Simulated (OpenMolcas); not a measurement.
**SiF3: excited-state calculation (part 1 of 3)**

SiF3, multiplicity 2, SMILES F[Si](F)F, computed with MC-PDFT (ftrevPBE)/cc-pVTZ (OpenMolcas 26.06).

The geometry comes from this level: PBE0-D4/def2-TZVP.

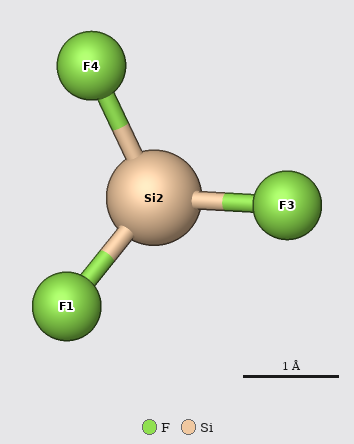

**Figure 1.** The structure as given in the input (ball-and-stick view, seen on its broad side; atoms are numbered from 1 in the order of the input). Bond lengths as drawn: F–Si 1.58 Å.

## Input file
```
>>> EXPORT MOLCAS_PRINT=2
&GATEWAY
BasisSet
F.cc-pVTZ....
F1 0.784850 -0.507040 1.151700 angstrom
F3 -0.994260 -0.892250 -0.644340 angstrom
F4 0.492160 1.186230 -0.741640 angstrom
End of Basis
BasisSet
Si.cc-pVTZ....
Si2 -0.282750 0.213060 0.234280 angstrom
End of Basis
RICD
&SEWARD
&RASSCF
FileOrb = $CurrDir/step2.RasOrb
Spin = 2
Nactel = 9 0 0
Inactive = 16
Ras2 = 9
CIRoot = 5 5 1
OrbListing = Nothing
CMSI
&MCPDFT
KSDFT = FT:revPBE
MSPDFT
```

Run on 1 thread of Intel Xeon (Granite Rapids), 64 GiB of memory available, shared host.

Launched with:
```bash
export MOLCAS_MEM=1860
pymolcas step3.input > step3.log
```

## The program's output
```
--- Start Module: gateway ---

                                              &GATEWAY

                       available to each process: 1.9 GB of memory, 1 thread

++    Symmetry information:
      ---------------------

                    Character Table for C1

                             E
                    a        1  x, y, xy, Rz, z, xz, Ry, yz, Rx, I
--

++    Basis set information:
      ----------------------

      Basis set label: F.CC-PVTZ.........

      Electronic valence basis set:
      ------------------
      Associated Effective Charge   9.000000 au
      Associated Actual Charge      9.000000 au
      Nuclear Model: Point charge

      Shell  nPrim  nBasis  Cartesian Spherical Contaminant
         s      10       4        X
         p       5       3        X
         d       2       2                 X
         f       1       1                 X

      Basis set label: SI.CC-PVTZ.........

      Electronic valence basis set:
      ------------------
      Associated Effective Charge  14.000000 au
      Associated Actual Charge     14.000000 au
      Nuclear Model: Point charge

      Shell  nPrim  nBasis  Cartesian Spherical Contaminant
         s      15       5        X
         p       9       4        X
         d       2       2                 X
         f       1       1                 X
--

++    Molecular structure info:
      -------------------------

                    ************************************************
                    **** Cartesian Coordinates / bohr, angstrom ****
                    ************************************************

     Center  Label                x              y              z                     x              y              z
        1      F1               1.483152      -0.958167       2.176398              0.784850      -0.507040       1.151700
        2      F3              -1.878879      -1.686108      -1.217626             -0.994260      -0.892250      -0.644340
        3      F4               0.930048       2.241650      -1.401496              0.492160       1.186230      -0.741640
        4      SI2             -0.534320       0.402625       0.442725             -0.282750       0.213060       0.234280

                    ***************************************
                    *    InterNuclear Distances / bohr    *
                    ***************************************

               1 F1            2 F3            3 F4            4 SI2
    1 F1       0.000000
    2 F3       4.832447        0.000000
    3 F4       4.831778        4.832304        0.000000
    4 SI2      2.987903        2.987877        2.987899        0.000000

                    *******************************************
                    *    InterNuclear Distances / angstrom    *
                    *******************************************

               1 F1            2 F3            3 F4            4 SI2
    1 F1       0.000000
    2 F3       2.557221        0.000000
    3 F4       2.556867        2.557145        0.000000
    4 SI2      1.581130        1.581117        1.581128        0.000000

                    **************************************
                    *    Valence Bond Angles / degree    *
                    **************************************
                          Atom centers                 Phi
                      1 F1       4 SI2      2 F3       107.93
                      1 F1       4 SI2      3 F4       107.91
                      2 F3       4 SI2      3 F4       107.93
--

            Nuclear Potential Energy            176.79845118 au

--- Stop Module: gateway /rc=_RC_ALL_IS_WELL_ ---

--- Start Module: seward ---

                                              &SEWARD

                       available to each process: 1.9 GB of memory, 1 thread

               SEWARD will generate:
                  Multipole Moment integrals up to order  2
                  Kinetic Energy integrals
                  Nuclear Attraction integrals (point charge)
                  One-Electron Hamiltonian integrals
                  Velocity integrals
                  Orbital angular momentum around ( -0.0565   0.0425   0.0468 )
                  Velocity quadrupole around ( -0.0565   0.0425   0.0468 )
                  RI decomposed two-electron repulsion integrals stored Cholesky style
                   - acCD auxiliary basis
                   - CD Threshold:   1.00E-04

                   Integrals are discarded if absolute value <: 1.00E-14
                   Integral cutoff threshold is set to       <: 1.00E-16

            Nuclear Potential Energy            176.79845118 au

      Basis set specifications :
      Symmetry species         a
      Basis functions          124

--- Stop Module: seward /rc=_RC_ALL_IS_WELL_ ---
--- Module seward spent 1 second ---

--- Start Module: rasscf ---

                                              &RASSCF

                       available to each process: 1.9 GB of memory, 1 thread

      Header of the ONEINT file:
      --------------------------

      OrdInt status: non-squared

      Cartesian coordinates in angstrom:
      -----------------------------------------------------
      No.  Label        X            Y            Z
      -----------------------------------------------------
       1   F1         0.78485000  -0.50704000   1.15170000
       2   F3        -0.99426000  -0.89225000  -0.64434000
       3   F4         0.49216000   1.18623000  -0.74164000
       4   SI2       -0.28275000   0.21306000   0.23428000
      -----------------------------------------------------
      Nuclear repulsion energy =  176.79845118

++    Wave function specifications:
      -----------------------------

      Number of closed shell electrons          32
      Number of electrons in active shells       9
      Max number of holes in RAS1 space          0
      Max nr of electrons in RAS3 space          0
      Number of inactive orbitals               16
      Number of active orbitals                  9
      Number of secondary orbitals              99
      Spin quantum number                      0.5
      State symmetry                             1
--

++    Orbital specifications:
      -----------------------

      Symmetry species                           1
                                                 a
      Frozen orbitals                            0
      Inactive orbitals                         16
      Active orbitals                            9
      RAS1 orbitals                              0
      RAS2 orbitals                              9
      RAS3 orbitals                              0
      Secondary orbitals                        99
      Deleted orbitals                           0
      Number of basis functions                124
--

++    CI expansion specifications:
      ----------------------------

      Number of CSFs                          8820
      Number of determinants                 15876
      Number of root(s) required                 5
      Root chosen for geometry opt.              5
      CI roots used                              1     2     3     4     5
      weights                                0.200 0.200 0.200 0.200 0.200
      highest root included in the CI            5
      max. size of the explicit Hamiltonian    200
--

++    Optimization specifications:
      ----------------------------

      RASSCF algorithm: LK RI/DF
      Maximum number of macro iterations       200
      Maximum number of SX iterations          100
      Threshold for RASSCF energy            1.000E-08
      Threshold for max MO rotation          1.000E-01
      Threshold for max BLB element          1.000E-04
      Level shift parameter                  5.000E-01
      Make Quasi-Newton update
--

      The MO-coefficients are taken from the file:
      step2.RasOrb
      Title: RASSCF average (pseudo-natural) orbitals

      Total molecular charge    0.00

      ************************************************************************************************************************
      *                                            Wave function control section                                             *
      ************************************************************************************************************************

                                         RASSCF iterations: Energy and convergence statistics
                                         ----------------------------------------------------

          iter iter root      energy       change     param      element    value   shift minimum  type update hh:mm:ss
 Nr of preliminary CI iterations:   5
        1   1    5    0  -587.35388348    0.00E+00   3.92E-04   18  37 1 -4.63E-05   0.35   0.00    SX    NO    0:00:00
        2   1    5    0  -587.35388352   -3.40E-08* -1.88E-04   17  83 1 -1.77E-05   0.35   0.00    SX    NO    0:00:00
        3   1    4    0  -587.35388352   -4.59E-09  -9.55E-05   11  18 1 -6.00E-06   0.35   0.00    SX    NO    0:00:00
        4   6    5    0  -587.35388474   -1.22E-06*  1.43E-04   17  78 1 -4.02E-05   0.35   0.00    SX    NO    0:00:00
        5   3    5    0  -587.35388476   -1.36E-08* -1.65E-04   11  55 1 -3.19E-05   0.35   1.53    QN   YES    0:00:00
        6   3    5    0  -587.35388476   -6.44E-09  -2.84E-05    2  78 1 -1.39E-05   0.35   0.89    QN   YES    0:00:00
      Convergence after  6 iterations
        7   1    5    0  -587.35388476   -8.53E-10  -2.84E-05   20  77 1 -5.19E-06   0.35   0.89    QN   YES    0:00:00

    CMS INTERMEDIATE-STATE OPTIMIZATION
     START MATRIX          XMS INTERMEDIATE STATES
     OPT ALGO                               NEWTON
     Q_a-a THRESHOLD                      1.00E-08
     GRAD  THRESHOLD                      1.00E-10
     MAX CYCLES                                100
     MIN CYCLES                                  5
 =======================================================================
      Cycle       Q_a-a        Difference  # Pos.     Largest    Step
                                           Hessian    Gradient   Scaled
 -----------------------------------------------------------------------
         0     98.66938171     0.00E+000      0     0.0000E+000   1.0
         1     98.67976261     1.04E-002      3     8.8581E-002   1.0
         2     98.69674738     1.70E-002      2     6.5746E-002   1.0
         3     98.70760192     1.09E-002      2     1.0887E-001   1.0
         4     98.75339536     4.58E-002      3     9.6865E-002   1.0
         5     98.76343264     1.00E-002      1     6.3796E-002   1.0
         6     98.76810151     4.67E-003      1     4.5321E-002   1.0
         7     98.76829016     1.89E-004      1     8.0385E-003   1.0
         8     98.76829253     2.37E-006      1     7.4407E-005   1.0
         9     98.76830236     9.84E-006      1     4.3977E-005   1.0
        10     98.76831166     9.30E-006      0     2.4267E-004   1E-1
        11     98.76831460     2.94E-006      0     1.1663E-003   1.0
        12     98.76831461     1.35E-008      0     1.0607E-004   1.0
        13     98.76831461     4.26E-013      0     3.7845E-007   1.0
        14     98.76831461     2.84E-014      0     1.9116E-011   1.0
    CONVERGENCE REACHED
 =======================================================================

 =======================================================================

           Do_Rotate.txt is found in scratch directory.
           Following properties are for CMS intermediate states.

 =======================================================================

      ************************************************************************************************************************
                                                      Wave function printout:
                       occupation of active orbitals, and spin coupling of open shells (u,d: Spin up or down)
      ************************************************************************************************************************

      Note: transformation to natural orbitals
      has been made, which may change the order of the CSFs.

      printout of CI-coefficients larger than  0.05 for root  1
      energy=    -587.431954
      conf/sym  111111111     Coeff  Weight
             1  2222u0000   0.50390 0.25391
             4  2u2220000  -0.08885 0.00790
             6  22220u000  -0.83829 0.70274

      printout of CI-coefficients larger than  0.05 for root  2
      energy=    -587.388873
      conf/sym  111111111     Coeff  Weight
             1  2222u0000  -0.58610 0.34351
             4  2u2220000   0.09039 0.00817
             6  22220u000  -0.33475 0.11206
             7  222200u00  -0.70163 0.49229

      printout of CI-coefficients larger than  0.05 for root  3
      energy=    -587.387635
      conf/sym  111111111     Coeff  Weight
             1  2222u0000  -0.58476 0.34194
             4  2u2220000   0.08988 0.00808
             6  22220u000  -0.37997 0.14438
             7  222200u00   0.67934 0.46150

      printout of CI-coefficients larger than  0.05 for root  4
      energy=    -587.280533
      conf/sym  111111111     Coeff  Weight
             1  2222u0000  -0.11168 0.01247
             2  222u20000  -0.68051 0.46310
             4  2u2220000  -0.67731 0.45874
           106  222u02000   0.08087 0.00654
           109  222u00200   0.08961 0.00803
           138  2u2202000   0.08312 0.00691
           141  2u2200200   0.09062 0.00821

      printout of CI-coefficients larger than  0.05 for root  5
      energy=    -587.280429
      conf/sym  111111111     Coeff  Weight
             1  2222u0000   0.11470 0.01316
             2  222u20000  -0.68872 0.47434
             4  2u2220000   0.66839 0.44675
           106  222u02000   0.08179 0.00669
           109  222u00200   0.09092 0.00827
           138  2u2202000  -0.08204 0.00673
           141  2u2200200  -0.08958 0.00802

      Natural orbitals and occupation numbers for root  1
      sym 1:   1.976019   1.982229   1.998605   1.981984   0.030810   0.995989   0.000797   0.015968   0.017600

      Natural orbitals and occupation numbers for root  2
      sym 1:   1.979813   1.977182   1.996666   1.987075   0.026093   0.004707   0.999874   0.016888   0.011702

      Natural orbitals and occupation numbers for root  3
      sym 1:   1.976992   1.979815   1.996795   1.987460   0.999967   0.004894   0.025834   0.016942   0.011301

      Natural orbitals and occupation numbers for root  4
      sym 1:   1.987319   1.993798   1.999414   0.999151   1.925955   0.034792   0.041096   0.011997   0.006476

      Natural orbitals and occupation numbers for root  5
      sym 1:   1.987334   1.993814   1.999482   0.999144   1.925884   0.034863   0.041076   0.011953   0.006450

      ************************************************************************************************************************
      *                                                    Final results                                                     *
      ************************************************************************************************************************

++    Final optimization conditions:
      ------------------------------

      Average CI energy                            -587.35388476
      RASSCF energy for state  5                   -587.28042911
      Super-CI energy                                -0.00000000
      RASSCF energy change                            0.00000000
      Max change in MO coefficients              -1.888E-05
      Max non-diagonal density matrix element    -2.836E-05
      Maximum BLB matrix element                 -5.191E-06
      (orbital pair  20,  77 in symmetry   1)
      Norm of electronic gradient            2.319E-01
--

      Final state energy(ies):
      ------------------------

::    RASSCF root number  1 Total energy:   -587.43195442
::    RASSCF root number  2 Total energy:   -587.38887291
::    RASSCF root number  3 Total energy:   -587.38763465
::    RASSCF root number  4 Total energy:   -587.28053273
::    RASSCF root number  5 Total energy:   -587.28042911
      Von Neumann Entropy (Root   1) =  0.75775

      Mulliken population analysis for root number:  1
      -----------------------------------------------

++    Molecular charges:
      ------------------

      Mulliken charges per centre
      ---------------------------

                F1      F3      F4      SI2
      Total    9.2167  9.3229  9.3243 13.1361

      N-E     -0.2167 -0.3229 -0.3243  0.8639

      Total electronic charge=   41.000000

      Total            charge=   -0.000000
--

      Expectation values of various properties for root number:  1
      -----------------------------------------------------------

++    Molecular properties:
      ---------------------

      Charge (e):
                      =   -0.0000
      Dipole Moment (debye):
      Origin of the operator (angstrom)=   -0.0299    0.0225    0.0248
                   X=  6.6520E-01               Y= -2.7361E-01               Z=  3.7454E+00           Total=  3.8139E+00
      Quadrupole Moment (debye*angstrom):
      Origin of the operator (angstrom)=   -0.0299    0.0225    0.0248
                  XX= -2.9340E+01              XY= -4.1907E-02              XZ= -2.9867E+00              YY= -2.8997E+01
                  YZ=  2.2938E+00              ZZ= -2.6172E+01
      In traceless form (debye*angstrom)
                  XX= -1.7553E+00              XY= -6.2860E-02              XZ= -4.4800E+00              YY= -1.2412E+00
                  YZ=  3.4406E+00              ZZ=  2.9966E+00
--

      Mulliken spin population analysis for root number:  1
      ---------------------------------------------------
```

The OpenMolcas run behind this (4 atoms in its input) needed 11 s (wall time) on one thread of Intel Xeon 6975P-C (Granite Rapids). The machine was shared, so the time is rough.
